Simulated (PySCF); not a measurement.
## Electronic structure of C$_{8}$H$_{6}$MoO$_{6}$ (Mo(C(OMe)Me)(CO)5) in real space

Input

```
{"job": {"kind": "uv", "xc": "CAM-B3LYP", "basis": "def2-SVPD", "ip": false, "nstates": 10}, "charge": 0, "multiplicity": 1}
Mo     0.179811    -0.126514    -1.049384
C      0.150842    -0.180250     1.121469
C      1.173949    -0.943468     1.906390
O     -0.639035     0.400739     1.980601
C     -1.712771     1.235670     1.577993
H      2.085871    -0.322442     1.951014
H      0.843394    -1.140602     2.937438
H      1.456219    -1.876180     1.401952
H     -2.101846     1.693076     2.495348
H     -2.497789     0.636088     1.099059
H     -1.363149     2.011122     0.884697
C      0.321226    -0.166533    -3.080793
O      0.400188    -0.189529    -4.223864
C      2.221813    -0.125088    -0.951731
O      3.366564    -0.126296    -0.922616
C     -1.847877    -0.125153    -1.279125
O     -2.977501    -0.124365    -1.478077
C      0.188814     1.914909    -1.111437
O      0.195750     3.059364    -1.175976
C      0.178644    -2.172112    -1.016768
O      0.190113    -3.316454    -0.995749
```

Command:

```sh
OMP_NUM_THREADS=2 python probes_run.py task.json out
```

Geometry: PBE0-D3(BJ)/def2-SVP; core potentials replace the inner electrons of Mo.

Theory: CAM-B3LYP/def2-SVPD, SCF density, gas phase, scalar-relativistic core potentials on the heavy atoms in PySCF 2.14.0.

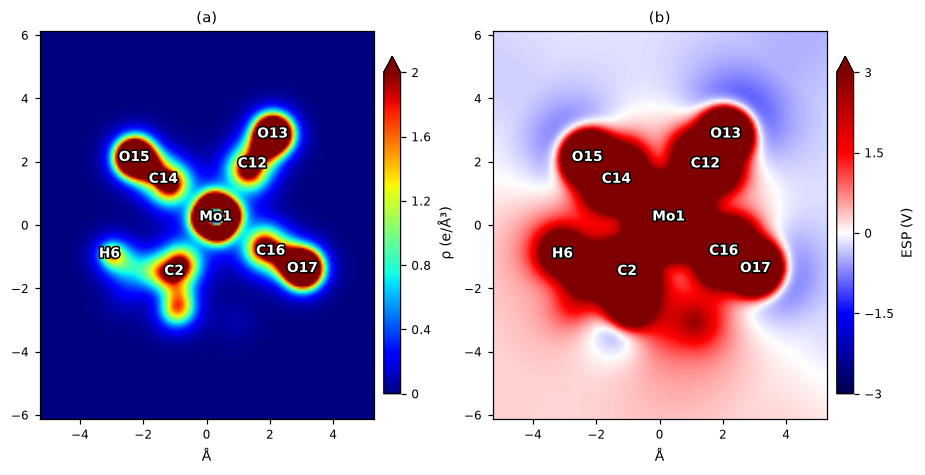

Figure 1. (a) electron density; (b) electrostatic potential on the plane of atoms C2, Mo1 and C16.

> Describe what can be read from this map.

Atoms in the plane: Mo, C, H and O. C–O (1.15 Å): the density is about 3.9 e/Å³ at the midpoint. C–Mo (2.04 Å): ρ is about 0.75 e/Å³ halfway. C–Mo (2.17 Å): the density is about 0.63 e/Å³ at the midpoint. In this plane, outside the dense part of the molecule, the potential is most negative (−0.9 V) near O13.

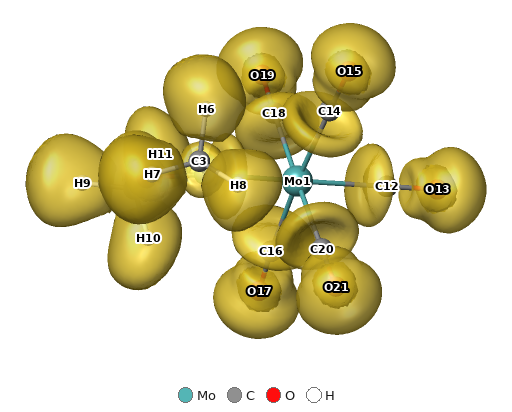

Figure 2. Isosurface of the electron localisation function at 0.75 (yellow), seen from one side. Core shells and regions of very low density are left out.

> What do the ELF domains correspond to?

At this value the surface marks out one region between bonded C–C atoms (shared pairs), six regions around hydrogen nuclei, six lobes of the valence shell of C pointing towards Mo (polar bonds) and six regions on O in which the atom's valence shell and bonds are merged.


C–O (1.14 Å): the ELF peaks at about 0.85 between the atoms; a short, multiple covalent bond. C–C (1.50 Å): the ELF peaks at about 0.95 between the atoms, as expected for a shared electron pair.

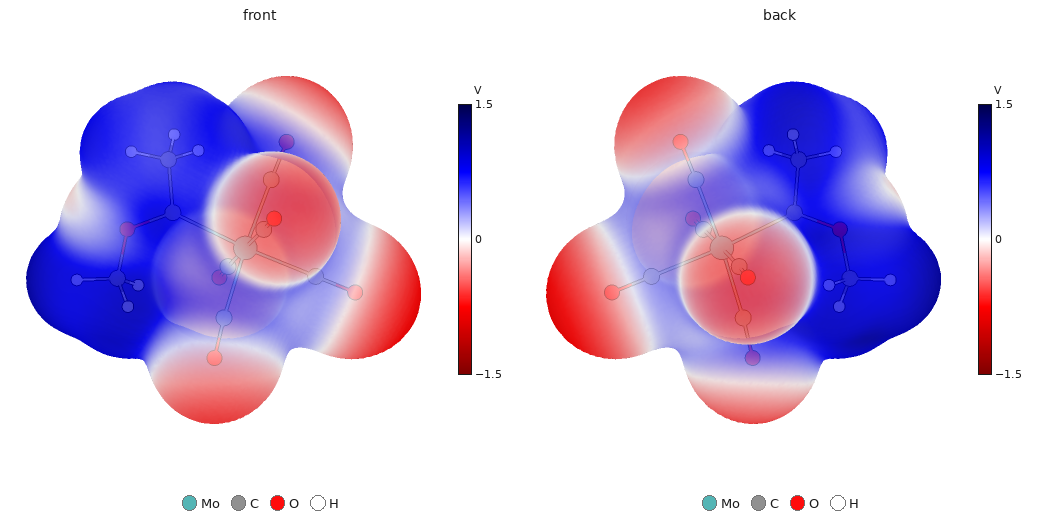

Figure 3. The electrostatic potential painted on the density surface at 0.001 e/bohr³, seen from the front and from behind; red is negative and blue positive.

> Describe the electrostatic potential map.

The most negative region (about −0.8 V, or −18 kcal/mol for a unit charge) lies over O13, the most positive (about +1.1 V, or +25 kcal/mol for a unit charge) over C5 and H9.

Run time: the TDDFT CAM-B3LYP/def2-SVPD run behind this (21 atoms in its input) took 2.5 min (wall time) on 2 threads of Intel Xeon 6975P-C, with a peak memory of 3.6 GiB. The host was shared with other jobs, which can slow a run.
